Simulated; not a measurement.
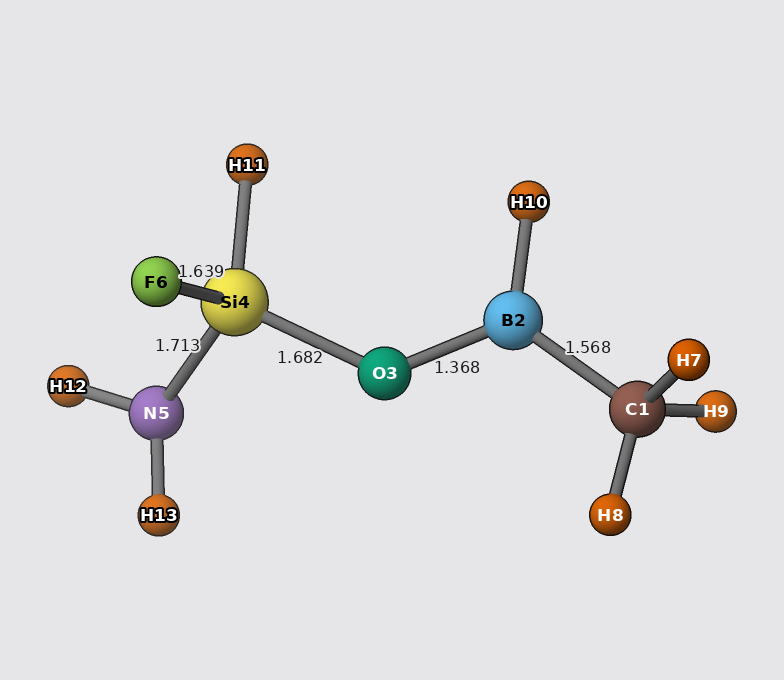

Bond lengths are marked in Å; every bond is drawn as one stick. Computed geometry: PBE-D4/def2-SVP optimisation. No frequency run is at hand to confirm it as a minimum.

Question: Which of the marked bonds are single, double, triple or aromatic?

Answer: C1–B2 single; B2–O3 single; O3–Si4 single; Si4–N5 single; Si4–F6 single.

Question: Write the SMILES.

Answer: CBO[Si@@H](N)F

The calculation behind this (13 atoms in its input) needed 58 s (wall time) on 2 threads of AMD EPYC 7R13. The host was shared, and the program was a development build.
